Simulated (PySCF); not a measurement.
# TmF2: ligand-field states

Aim: compute the ligand-field states of TmF2.

Computed with PySCF 2.14.0 and routines of our own; the level stands in each step. Atoms count from 0.

## (1) The system as given

3 atoms, charge 0, states of the metal's open shell are computed; geometry from: model geometry, bond lengths from ionic radii.

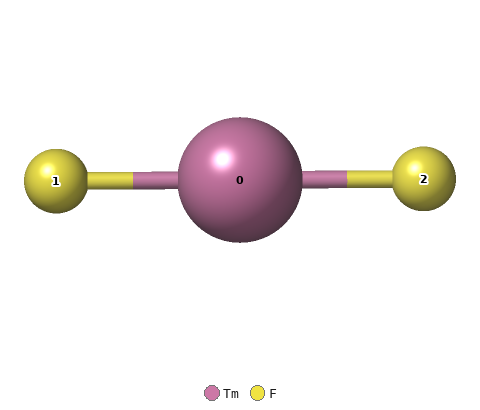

The starting geometry (thulium pink, fluorine yellow); sticks join atoms by distance alone.

## (2) Ligand-field states: state-averaged CASSCF

Job settings and geometry (Å):

```
{"job": {"kind": "lf", "basis": {"metal": "x2c-TZVPall", "ligand": "x2c-SVPall"}, "nevpt": true}, "charge": 0, "metal": "Tm", "open_shell": "f13"}
Tm     0.000000     0.000000     0.000000
F      0.000000     0.000000     2.090000
F      0.000000     0.000000    -2.090000
```

Level: state-averaged CASSCF of the metal f shell, SC-NEVPT2 on the averaged canonical orbitals, state-interaction spin-orbit coupling.

Launch:

```bash
OMP_NUM_THREADS=1 python lf_run.py task.json out
```

One launch serves the whole session: the jobs run in the order shown.

The program printed, shortened:

```text
basis functions 132, electrons 87, active (13e, 7o)
stage 1: DIIS on the effective Fock matrix, level shift 0.30
cycle   1  E = -13757.6422857870  dE = -1.376e+04  max|g| = 3.174e+00
cycle   2  E = -13757.4474695063  dE =  1.948e-01  max|g| = 4.033e+00
cycle   3  E = -13738.3913985101  dE =  1.906e+01  max|g| = 9.680e+00
cycle   4  E = -13762.2571621146  dE = -2.387e+01  max|g| = 4.963e-01
cycle   5  E = -13762.4411492865  dE = -1.840e-01  max|g| = 1.447e-01
cycle   6  E = -13762.4531912165  dE = -1.204e-02  max|g| = 5.429e-02
cycle   7  E = -13762.4451614962  dE =  8.030e-03  max|g| = 6.123e-02
cycle   8  E = -13762.4525848011  dE = -7.423e-03  max|g| = 4.266e-02
cycle   9  E = -13762.4558236980  dE = -3.239e-03  max|g| = 2.041e-02
cycle  10  E = -13762.4574761567  dE = -1.652e-03  max|g| = 7.313e-03
[... 15 cycles left out ...]
cycle  26  E = -13762.4575279906  dE = -3.296e-09  max|g| = 3.474e-05
cycle  27  E = -13762.4575279928  dE = -2.201e-09  max|g| = 2.841e-05
cycle  28  E = -13762.4575279940  dE = -1.164e-09  max|g| = 2.404e-05
cycle  29  E = -13762.4575279950  dE = -9.695e-10  max|g| = 2.054e-05
cycle  30  E = -13762.4575279957  dE = -7.240e-10  max|g| = 1.594e-05
cycle  31  E = -13762.4575279961  dE = -3.656e-10  max|g| = 1.363e-05
cycle  32  E = -13762.4575279963  dE = -2.456e-10  max|g| = 1.058e-05
cycle  33  E = -13762.4575279965  dE = -1.874e-10  max|g| = 1.047e-05
cycle  34  E = -13762.4575279966  dE = -1.419e-10  max|g| = 1.023e-05
cycle  35  E = -13762.4575279967  dE = -1.000e-10  max|g| = 8.826e-06
converged average energy = -13762.4575279967

 mult deg   label        CASSCF/cm-1   NEVPT2/cm-1
   2   1   2Sigmau+            0.0           0.0
   2   2   2Piu              914.2        1090.8
   2   2   2Deltau          2223.1        2605.6
   2   2   2Phiu            3908.0        4410.8

spin-orbit levels / cm-1
      0.00  x2  2Sigmau+ 0.63 2Piu 0.37
   1057.30  x2  2Piu 0.78 2Deltau 0.22
   2424.52  x2  2Deltau 0.90 2Phiu 0.10
   4027.23  x2  2Phiu 1.00
   9000.69  x2  2Piu 0.63 2Sigmau+ 0.37
  10530.24  x2  2Deltau 0.78 2Piu 0.22
  12474.37  x2  2Phiu 0.90 2Deltau 0.10
```

Run time: 31 s. Hardware: 1 thread of Arm Neoverse N1, shared host; peak memory 0.34 GiB.

From this job:

| quantity | value |
| --- | --- |
| spin-orbit constant ζ | 2492 cm⁻¹ |

Powder susceptibility:

| T (K) | χT (cm³ K/mol) | μ(eff) |
| --- | --- | --- |
| 2 | 1.367 | 3.31 |
| 5 | 1.372 | 3.31 |
| 10 | 1.380 | 3.32 |
| 20 | 1.396 | 3.34 |
| 30 | 1.412 | 3.36 |
| 50 | 1.443 | 3.40 |
| 75 | 1.483 | 3.44 |
| 100 | 1.523 | 3.49 |
| 150 | 1.602 | 3.58 |
| 200 | 1.681 | 3.67 |
| 250 | 1.758 | 3.75 |
| 300 | 1.830 | 3.83 |

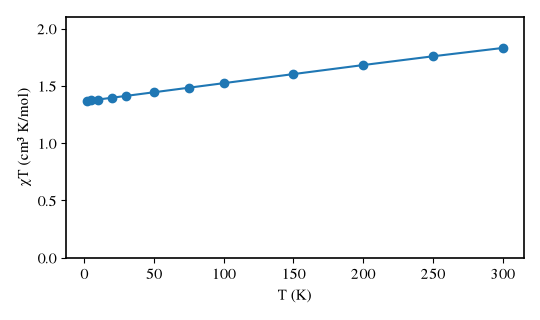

χT against temperature.

## (3) Ligand-field states: state-averaged CASSCF (bond angle at 170°)

Job settings and geometry (Å):

```
{"job": {"kind": "lf", "basis": {"metal": "x2c-TZVPall", "ligand": "x2c-SVPall"}, "nevpt": true, "reuse": true}, "charge": 0, "metal": "Tm", "open_shell": "f13"}
Tm     0.000000     0.000000     0.000000
F      0.182156     0.000000     2.082047
F      0.182156     0.000000    -2.082047
```

Level: state-averaged CASSCF of the metal f shell, SC-NEVPT2 on the averaged canonical orbitals, state-interaction spin-orbit coupling.

The program printed, shortened:

```text
basis functions 132, electrons 87, active (13e, 7o)
start from the orbitals of the previous structure
stage 1: DIIS on the effective Fock matrix, level shift 0.30
cycle   1  E = -13762.2003918019  dE = -1.376e+04  max|g| = 4.880e+00
cycle   2  E = -13762.4378760864  dE = -2.375e-01  max|g| = 2.025e-01
cycle   3  E = -13762.4544661954  dE = -1.659e-02  max|g| = 6.381e-02
cycle   4  E = -13762.4566626962  dE = -2.197e-03  max|g| = 3.329e-02
cycle   5  E = -13762.4557399204  dE =  9.228e-04  max|g| = 2.088e-02
cycle   6  E = -13762.4578188892  dE = -2.079e-03  max|g| = 1.290e-02
cycle   7  E = -13762.4572374484  dE =  5.814e-04  max|g| = 1.388e-02
cycle   8  E = -13762.4577143587  dE = -4.769e-04  max|g| = 1.018e-02
cycle   9  E = -13762.4578758174  dE = -1.615e-04  max|g| = 5.398e-03
cycle  10  E = -13762.4580095073  dE = -1.337e-04  max|g| = 2.736e-03
[... 6 cycles left out ...]
cycle  17  E = -13762.4580573179  dE = -4.196e-07  max|g| = 2.307e-04
cycle  18  E = -13762.4580575066  dE = -1.887e-07  max|g| = 1.781e-04
cycle  19  E = -13762.4580575852  dE = -7.860e-08  max|g| = 1.245e-04
cycle  20  E = -13762.4580576344  dE = -4.922e-08  max|g| = 8.801e-05
cycle  21  E = -13762.4580576567  dE = -2.234e-08  max|g| = 5.556e-05
cycle  22  E = -13762.4580576649  dE = -8.171e-09  max|g| = 3.824e-05
cycle  23  E = -13762.4580576668  dE = -1.857e-09  max|g| = 2.640e-05
cycle  24  E = -13762.4580576688  dE = -2.043e-09  max|g| = 1.411e-05
cycle  25  E = -13762.4580576691  dE = -3.056e-10  max|g| = 1.928e-05
cycle  26  E = -13762.4580576699  dE = -8.149e-10  max|g| = 8.306e-06
converged average energy = -13762.4580576699

 mult deg   label        CASSCF/cm-1   NEVPT2/cm-1
   2   1   2B1                 0.0           0.0
   2   1   2A1               873.9        1049.4
   2   1   2B2               892.4        1062.9
   2   1   2A2              2172.2        2548.0
   2   1   2B1              2172.2        2548.2
   2   2   2F               3833.3        4328.0

spin-orbit levels / cm-1
      0.00  x2  2B1 0.63 2A1 0.19 2B2 0.18
   1030.04  x2  2B2 0.39 2A1 0.39 2A2 0.11
   2376.39  x2  2B1 0.45 2A2 0.45 2F 0.10
   3956.15  x2  2F 1.00
   8989.94  x2  2B1 0.37 2A1 0.31 2B2 0.31
  10489.87  x2  2B1 0.39 2A2 0.39 2B2 0.11
  12406.74  x2  2F 0.90 2B1 0.05 2A2 0.05
```

Run time: 17 s. Hardware: 1 thread of Arm Neoverse N1, shared host; peak memory 0.34 GiB.

Key values:

| quantity | value |
| --- | --- |
| spin-orbit constant ζ | 2491 cm⁻¹ |

Powder susceptibility:

| T (K) | χT (cm³ K/mol) | μ(eff) |
| --- | --- | --- |
| 2 | 1.367 | 3.31 |
| 20 | 1.396 | 3.34 |
| 100 | 1.527 | 3.49 |
| 300 | 1.841 | 3.84 |

## (4) Ligand-field states: state-averaged CASSCF (bond angle at 160°)

Job settings and geometry (Å):

```
{"job": {"kind": "lf", "basis": {"metal": "x2c-TZVPall", "ligand": "x2c-SVPall"}, "nevpt": true, "reuse": true}, "charge": 0, "metal": "Tm", "open_shell": "f13"}
Tm     0.000000     0.000000     0.000000
F      0.362925     0.000000     2.058248
F      0.362925     0.000000    -2.058248
```

Method: state-averaged CASSCF of the metal f shell, SC-NEVPT2 on the averaged canonical orbitals, state-interaction spin-orbit coupling.

The program printed, shortened:

```text
basis functions 132, electrons 87, active (13e, 7o)
start from the orbitals of the previous structure
stage 1: DIIS on the effective Fock matrix, level shift 0.30
cycle   1  E = -13762.2029677593  dE = -1.376e+04  max|g| = 4.907e+00
cycle   2  E = -13762.4394942635  dE = -2.365e-01  max|g| = 1.873e-01
cycle   3  E = -13762.4559057832  dE = -1.641e-02  max|g| = 6.255e-02
cycle   4  E = -13762.4580148111  dE = -2.109e-03  max|g| = 3.087e-02
cycle   5  E = -13762.4576152020  dE =  3.996e-04  max|g| = 1.954e-02
cycle   6  E = -13762.4592586068  dE = -1.643e-03  max|g| = 1.179e-02
cycle   7  E = -13762.4587222863  dE =  5.363e-04  max|g| = 1.308e-02
cycle   8  E = -13762.4591691379  dE = -4.469e-04  max|g| = 8.903e-03
cycle   9  E = -13762.4592890330  dE = -1.199e-04  max|g| = 5.461e-03
cycle  10  E = -13762.4593951571  dE = -1.061e-04  max|g| = 2.791e-03
[... 5 cycles left out ...]
cycle  16  E = -13762.4594335859  dE = -7.586e-07  max|g| = 3.219e-04
cycle  17  E = -13762.4594339178  dE = -3.319e-07  max|g| = 1.982e-04
cycle  18  E = -13762.4594340511  dE = -1.333e-07  max|g| = 1.450e-04
cycle  19  E = -13762.4594341184  dE = -6.728e-08  max|g| = 9.210e-05
cycle  20  E = -13762.4594341535  dE = -3.515e-08  max|g| = 6.339e-05
cycle  21  E = -13762.4594341669  dE = -1.338e-08  max|g| = 4.226e-05
cycle  22  E = -13762.4594341725  dE = -5.612e-09  max|g| = 3.192e-05
cycle  23  E = -13762.4594341741  dE = -1.577e-09  max|g| = 2.567e-05
cycle  24  E = -13762.4594341759  dE = -1.824e-09  max|g| = 1.320e-05
cycle  25  E = -13762.4594341765  dE = -6.039e-10  max|g| = 7.783e-06
converged average energy = -13762.4594341765

 mult deg   label        CASSCF/cm-1   NEVPT2/cm-1
   2   1   2B1                 0.0           0.0
   2   1   2A1               761.3         941.2
   2   1   2B2               832.6         993.7
   2   1   2A2              2028.9        2385.2
   2   1   2B1              2028.6        2385.8
   2   2   2F               3621.0        4093.4

spin-orbit levels / cm-1
      0.00  x2  2B1 0.62 2A1 0.20 2B2 0.18
    957.45  x2  2B2 0.40 2A1 0.38 2A2 0.11
   2237.38  x2  2B1 0.45 2A2 0.45 2F 0.10
   3751.71  x2  2F 1.00
   8962.78  x2  2B1 0.38 2A1 0.32 2B2 0.31
  10375.24  x2  2B1 0.39 2A2 0.39 2B2 0.12
  12212.22  x2  2F 0.90 2B1 0.05 2A2 0.05
```

Wall time 17 s (1 thread of Arm Neoverse N1, shared host); peak memory 0.34 GiB.

From this job:

| quantity | value |
| --- | --- |
| spin-orbit constant ζ | 2491 cm⁻¹ |

Powder susceptibility:

| T (K) | χT (cm³ K/mol) | μ(eff) |
| --- | --- | --- |
| 2 | 1.368 | 3.31 |
| 20 | 1.399 | 3.35 |
| 100 | 1.540 | 3.51 |
| 300 | 1.873 | 3.87 |

## (5) Ligand-field states: state-averaged CASSCF (bond angle at 150°)

Job settings and geometry (Å):

```
{"job": {"kind": "lf", "basis": {"metal": "x2c-TZVPall", "ligand": "x2c-SVPall"}, "nevpt": true, "reuse": true}, "charge": 0, "metal": "Tm", "open_shell": "f13"}
Tm     0.000000     0.000000     0.000000
F      0.540932     0.000000     2.018785
F      0.540932     0.000000    -2.018785
```

Level: state-averaged CASSCF of the metal f shell, SC-NEVPT2 on the averaged canonical orbitals, state-interaction spin-orbit coupling.

The program printed, shortened:

```text
basis functions 132, electrons 87, active (13e, 7o)
start from the orbitals of the previous structure
stage 1: DIIS on the effective Fock matrix, level shift 0.30
cycle   1  E = -13762.2065025601  dE = -1.376e+04  max|g| = 4.009e+00
cycle   2  E = -13762.4415458640  dE = -2.350e-01  max|g| = 1.631e-01
cycle   3  E = -13762.4576956336  dE = -1.615e-02  max|g| = 5.913e-02
cycle   4  E = -13762.4596889714  dE = -1.993e-03  max|g| = 2.907e-02
cycle   5  E = -13762.4595471334  dE =  1.418e-04  max|g| = 1.752e-02
cycle   6  E = -13762.4609809474  dE = -1.434e-03  max|g| = 1.033e-02
cycle   7  E = -13762.4605346115  dE =  4.463e-04  max|g| = 1.126e-02
cycle   8  E = -13762.4609253661  dE = -3.908e-04  max|g| = 7.219e-03
cycle   9  E = -13762.4610122721  dE = -8.691e-05  max|g| = 4.896e-03
cycle  10  E = -13762.4610924111  dE = -8.014e-05  max|g| = 2.457e-03
[... 5 cycles left out ...]
cycle  16  E = -13762.4611198282  dE = -6.035e-07  max|g| = 3.021e-04
cycle  17  E = -13762.4611200589  dE = -2.307e-07  max|g| = 1.911e-04
cycle  18  E = -13762.4611201575  dE = -9.860e-08  max|g| = 1.193e-04
cycle  19  E = -13762.4611201945  dE = -3.704e-08  max|g| = 7.377e-05
cycle  20  E = -13762.4611202158  dE = -2.130e-08  max|g| = 4.797e-05
cycle  21  E = -13762.4611202254  dE = -9.622e-09  max|g| = 3.554e-05
cycle  22  E = -13762.4611202303  dE = -4.839e-09  max|g| = 2.243e-05
cycle  23  E = -13762.4611202314  dE = -1.115e-09  max|g| = 1.931e-05
cycle  24  E = -13762.4611202331  dE = -1.681e-09  max|g| = 1.129e-05
cycle  25  E = -13762.4611202336  dE = -5.657e-10  max|g| = 9.215e-06
converged average energy = -13762.4611202336

 mult deg   label        CASSCF/cm-1   NEVPT2/cm-1
   2   1   2B1                 0.0           0.0
   2   1   2A1               597.7         783.5
   2   1   2B2               749.4         896.7
   2   1   2A2              1816.9        2144.3
   2   1   2B1              1815.8        2146.2
   2   2   2F               3301.7        3740.7

spin-orbit levels / cm-1
      0.00  x2  2B1 0.62 2A1 0.22 2B2 0.17
    854.29  x2  2B2 0.41 2A1 0.36 2A2 0.12
   2031.73  x2  2B1 0.45 2A2 0.45 2F 0.11
   3444.13  x2  2F 1.00
   8925.86  x2  2B1 0.38 2A1 0.32 2B2 0.30
  10208.07  x2  2B1 0.38 2A2 0.38 2B2 0.13
  11920.20  x2  2F 0.89 2B1 0.05 2A2 0.05
```

Wall time 16 s (1 thread of Arm Neoverse N1, shared host); peak memory 0.34 GiB.

Key values:

| quantity | value |
| --- | --- |
| spin-orbit constant ζ | 2491 cm⁻¹ |

Powder susceptibility:

| T (K) | χT (cm³ K/mol) | μ(eff) |
| --- | --- | --- |
| 2 | 1.373 | 3.31 |
| 20 | 1.408 | 3.35 |
| 100 | 1.565 | 3.54 |
| 300 | 1.927 | 3.93 |

## (6) Ligand-field states: state-averaged CASSCF (bond angle at 135°)

Job settings and geometry (Å):

```
{"job": {"kind": "lf", "basis": {"metal": "x2c-TZVPall", "ligand": "x2c-SVPall"}, "nevpt": true, "reuse": true}, "charge": 0, "metal": "Tm", "open_shell": "f13"}
Tm     0.000000     0.000000     0.000000
F      0.799808     0.000000     1.930908
F      0.799808     0.000000    -1.930908
```

With the program's defaults for keys left out, this is: state-averaged CASSCF of the metal f shell, SC-NEVPT2 on the averaged canonical orbitals, state-interaction spin-orbit coupling.

The program printed, shortened:

```text
basis functions 132, electrons 87, active (13e, 7o)
start from the orbitals of the previous structure
stage 1: DIIS on the effective Fock matrix, level shift 0.30
cycle   1  E = -13761.9231523725  dE = -1.376e+04  max|g| = 3.850e+00
cycle   2  E = -13762.4207434365  dE = -4.976e-01  max|g| = 2.146e-01
cycle   3  E = -13762.4554781358  dE = -3.473e-02  max|g| = 7.684e-02
cycle   4  E = -13762.4594581142  dE = -3.980e-03  max|g| = 3.768e-02
cycle   5  E = -13762.4595940505  dE = -1.359e-04  max|g| = 2.283e-02
cycle   6  E = -13762.4625765491  dE = -2.982e-03  max|g| = 1.155e-02
cycle   7  E = -13762.4607527556  dE =  1.824e-03  max|g| = 1.729e-02
cycle   8  E = -13762.4618153407  dE = -1.063e-03  max|g| = 1.321e-02
cycle   9  E = -13762.4623582353  dE = -5.429e-04  max|g| = 9.707e-03
cycle  10  E = -13762.4627313883  dE = -3.732e-04  max|g| = 4.759e-03
[... 7 cycles left out ...]
cycle  18  E = -13762.4628490778  dE = -8.258e-07  max|g| = 3.618e-04
cycle  19  E = -13762.4628494717  dE = -3.939e-07  max|g| = 2.799e-04
cycle  20  E = -13762.4628496959  dE = -2.242e-07  max|g| = 1.825e-04
cycle  21  E = -13762.4628497812  dE = -8.536e-08  max|g| = 1.079e-04
cycle  22  E = -13762.4628498172  dE = -3.601e-08  max|g| = 7.483e-05
cycle  23  E = -13762.4628498296  dE = -1.232e-08  max|g| = 6.354e-05
cycle  24  E = -13762.4628498416  dE = -1.202e-08  max|g| = 2.895e-05
cycle  25  E = -13762.4628498452  dE = -3.613e-09  max|g| = 2.380e-05
cycle  26  E = -13762.4628498473  dE = -2.068e-09  max|g| = 1.989e-05
cycle  27  E = -13762.4628498481  dE = -8.367e-10  max|g| = 6.155e-06
converged average energy = -13762.4628498481

 mult deg   label        CASSCF/cm-1   NEVPT2/cm-1
   2   1   2B1                 0.0           0.0
   2   1   2A1               316.9         510.6
   2   1   2B2               621.2         746.0
   2   1   2A2              1436.9        1711.8
   2   1   2B1              1435.1        1721.2
   2   2   2F               2708.6        3086.3

spin-orbit levels / cm-1
      0.00  x2  2B1 0.60 2A1 0.28 2B2 0.13
    690.98  x2  2B2 0.45 2A1 0.31 2A2 0.12
   1663.94  x2  2B1 0.45 2A2 0.44 2F 0.11
   2872.82  x2  2F 1.00
   8871.89  x2  2B1 0.39 2A1 0.33 2B2 0.27
   9920.55  x2  2B1 0.38 2A2 0.38 2B2 0.15
  11380.41  x2  2F 0.89 2B1 0.06 2A2 0.05
```

It took 17 s on 1 thread of Arm Neoverse N1, shared host; peak memory 0.34 GiB.

Warnings kept with the result: spin Hamiltonian not valid, low-lying orbital states.

From this job:

| quantity | value |
| --- | --- |
| spin-orbit constant ζ | 2490 cm⁻¹ |

Powder susceptibility:

| T (K) | χT (cm³ K/mol) | μ(eff) |
| --- | --- | --- |
| 2 | 1.420 | 3.37 |
| 20 | 1.462 | 3.42 |
| 100 | 1.647 | 3.63 |
| 300 | 2.044 | 4.04 |

## (7) Ligand-field states: state-averaged CASSCF (bond angle at 120°)

Job settings and geometry (Å):

```
{"job": {"kind": "lf", "basis": {"metal": "x2c-TZVPall", "ligand": "x2c-SVPall"}, "nevpt": true, "reuse": true}, "charge": 0, "metal": "Tm", "open_shell": "f13"}
Tm     0.000000     0.000000     0.000000
F      1.045000     0.000000     1.809993
F      1.045000     0.000000    -1.809993
```

Method: state-averaged CASSCF of the metal f shell, SC-NEVPT2 on the averaged canonical orbitals, state-interaction spin-orbit coupling.

The program printed:

```text
basis functions 132, electrons 87, active (13e, 7o)
start from the orbitals of the previous structure
stage 1: DIIS on the effective Fock matrix, level shift 0.30
cycle   1  E = -13761.9258066920  dE = -1.376e+04  max|g| = 2.006e+00
cycle   2  E = -13762.4204269212  dE = -4.946e-01  max|g| = 2.744e-01
cycle   3  E = -13762.4548900276  dE = -3.446e-02  max|g| = 7.692e-02
cycle   4  E = -13762.4586872477  dE = -3.797e-03  max|g| = 4.338e-02
cycle   5  E = -13762.4574954740  dE =  1.192e-03  max|g| = 2.827e-02
cycle   6  E = -13762.4617423725  dE = -4.247e-03  max|g| = 1.330e-02
cycle   7  E = -13762.4593514967  dE =  2.391e-03  max|g| = 2.510e-02
cycle   8  E = -13762.4604599245  dE = -1.108e-03  max|g| = 1.994e-02
cycle   9  E = -13762.4613699714  dE = -9.100e-04  max|g| = 1.079e-02
cycle  10  E = -13762.4619602400  dE = -5.903e-04  max|g| = 5.704e-03
cycle  11  E = -13762.4620605431  dE = -1.003e-04  max|g| = 4.210e-03
cycle  12  E = -13762.4621023044  dE = -4.176e-05  max|g| = 3.683e-03
cycle  13  E = -13762.4621241001  dE = -2.180e-05  max|g| = 2.412e-03
cycle  14  E = -13762.4621378100  dE = -1.371e-05  max|g| = 1.877e-03
cycle  15  E = -13762.4621446431  dE = -6.833e-06  max|g| = 1.468e-03
cycle  16  E = -13762.4621483647  dE = -3.722e-06  max|g| = 1.278e-03
cycle  17  E = -13762.4621513865  dE = -3.022e-06  max|g| = 1.043e-03
cycle  18  E = -13762.4621538274  dE = -2.441e-06  max|g| = 7.319e-04
cycle  19  E = -13762.4621551674  dE = -1.340e-06  max|g| = 5.973e-04
cycle  20  E = -13762.4621559064  dE = -7.390e-07  max|g| = 3.956e-04
cycle  21  E = -13762.4621562773  dE = -3.709e-07  max|g| = 2.640e-04
cycle  22  E = -13762.4621564418  dE = -1.645e-07  max|g| = 1.802e-04
cycle  23  E = -13762.4621564972  dE = -5.539e-08  max|g| = 1.547e-04
cycle  24  E = -13762.4621565396  dE = -4.243e-08  max|g| = 1.192e-04
cycle  25  E = -13762.4621565723  dE = -3.271e-08  max|g| = 9.652e-05
cycle  26  E = -13762.4621565882  dE = -1.589e-08  max|g| = 7.617e-05
cycle  27  E = -13762.4621565993  dE = -1.110e-08  max|g| = 5.058e-05
cycle  28  E = -13762.4621566058  dE = -6.434e-09  max|g| = 4.992e-05
cycle  29  E = -13762.4621566096  dE = -3.865e-09  max|g| = 4.140e-05
cycle  30  E = -13762.4621566117  dE = -2.039e-09  max|g| = 3.028e-05
cycle  31  E = -13762.4621566138  dE = -2.117e-09  max|g| = 2.041e-05
cycle  32  E = -13762.4621566152  dE = -1.397e-09  max|g| = 1.217e-05
cycle  33  E = -13762.4621566155  dE = -2.747e-10  max|g| = 1.167e-05
cycle  34  E = -13762.4621566157  dE = -2.838e-10  max|g| = 6.795e-06
converged average energy = -13762.4621566157

 mult deg   label        CASSCF/cm-1   NEVPT2/cm-1
   2   1   2B1                 0.0           0.0
   2   1   2A1                76.2         260.7
   2   1   2B2               544.6         645.6
   2   1   2A2              1073.0        1288.4
   2   1   2B1              1085.2        1322.6
   2   2   2F               2097.1        2406.0

spin-orbit levels / cm-1
      0.00  x2  2B1 0.56 2A1 0.37 2B2 0.06
    589.07  x2  2B2 0.51 2A1 0.21 2A2 0.14
   1313.95  x2  2B1 0.45 2A2 0.42 2F 0.12
   2283.22  x2  2F 1.00
   8841.44  x2  2B1 0.40 2A1 0.36 2B2 0.22
   9675.83  x2  2B1 0.37 2A2 0.36 2B2 0.21
  10828.71  x2  2F 0.88 2B1 0.06 2A2 0.05
```

Run time: 20 s. Hardware: 1 thread of Arm Neoverse N1, shared host; peak memory 0.34 GiB.

Warnings kept with the result: spin Hamiltonian not valid, low-lying orbital states.

In short:

| quantity | value |
| --- | --- |
| spin-orbit constant ζ | 2490 cm⁻¹ |

Powder susceptibility:

| T (K) | χT (cm³ K/mol) | μ(eff) |
| --- | --- | --- |
| 2 | 1.604 | 3.58 |
| 20 | 1.645 | 3.63 |
| 100 | 1.825 | 3.82 |
| 300 | 2.177 | 4.17 |

## (8) The runs side by side

From the NEVPT2 states (cm⁻¹; the spread is that of the fitted one-electron ligand-field levels):

| step | setting | ground state | next state | orbital spread | ζ | μ(eff), 300 K |
| --- | --- | --- | --- | --- | --- | --- |
| 2 | as given | 2Sigmau+ | 2Piu at 1091 | 4411 | 2492 | 3.83 |
| 3 | bond angle at 170 | 2B1 | 2A1 at 1049 | 4328 | 2491 | 3.84 |
| 4 | bond angle at 160 | 2B1 | 2A1 at 941 | 4093 | 2491 | 3.87 |
| 5 | bond angle at 150 | 2B1 | 2A1 at 784 | 3741 | 2491 | 3.93 |
| 6 | bond angle at 135 | 2B1 | 2A1 at 511 | 3087 | 2490 | 4.04 |
| 7 | bond angle at 120 | 2B1 | 2A1 at 261 | 2408 | 2490 | 4.17 |

## (9) Results

```
                                                         quantity       value
            spin-orbit constant ζ (step 2, state-averaged CASSCF)   2492 cm⁻¹
ground multiplicity, μ(eff) at 300 K (step 2, 2 donors at 2.09 Å)  2, 3.83 μB
ground multiplicity, μ(eff) at 300 K (step 3, 2 donors at 2.09 Å)  2, 3.84 μB
ground multiplicity, μ(eff) at 300 K (step 4, 2 donors at 2.09 Å)  2, 3.87 μB
ground multiplicity, μ(eff) at 300 K (step 5, 2 donors at 2.09 Å)  2, 3.93 μB
ground multiplicity, μ(eff) at 300 K (step 6, 2 donors at 2.09 Å)  2, 4.04 μB
ground multiplicity, μ(eff) at 300 K (step 7, 2 donors at 2.09 Å)  2, 4.17 μB
```

**Reading.** In step 2, χT goes from 1.37 at 2 K to 1.83 cm³ K/mol at 300 K, as higher levels fill or mix in. The spread of the ligand-field levels runs from 2408 cm⁻¹ (bond angle at 120) to 4411 cm⁻¹ (as given); μ(eff) at 300 K: 3.83 to 4.17 μB.
